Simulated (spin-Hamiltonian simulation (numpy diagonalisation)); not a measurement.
# Which parameter changed? EPR of Mn²⁺

Both are simulated powder spectra of Mn²⁺ at 9.4 GHz, from spin Hamiltonians that differ in one respect. Spectrum 1 has spin S = 5/2; g⊥ = 2.0031 and g∥ = 2.0021; D = 53.8 MHz; E = 5.38 MHz; A(⁵⁵Mn) = −225 MHz; three neighbouring H atoms with an isotropic coupling of 31.1 MHz and a dipolar one of 6.00 MHz to ¹H.

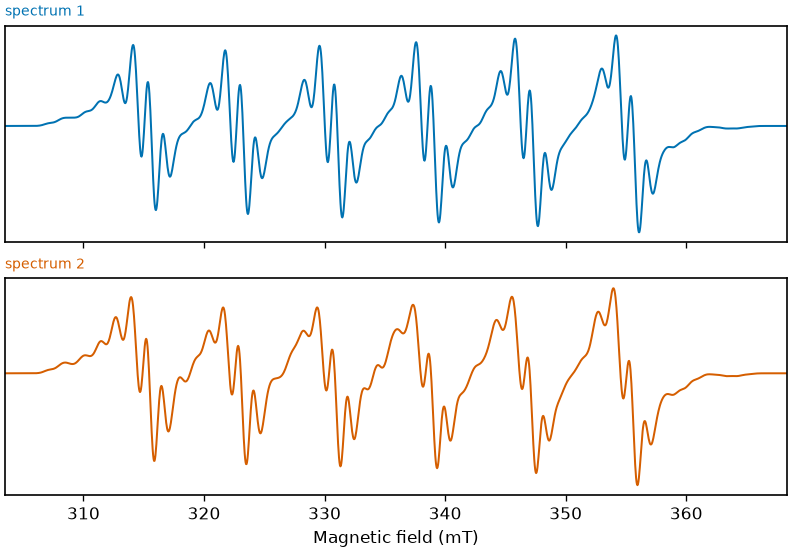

**Which parameter differs in spectrum 2?**

g along x went from 2.0031 to 2.0061. The resonance for a field along x moves down in field, as B = hν/(g μ_B) would have it.
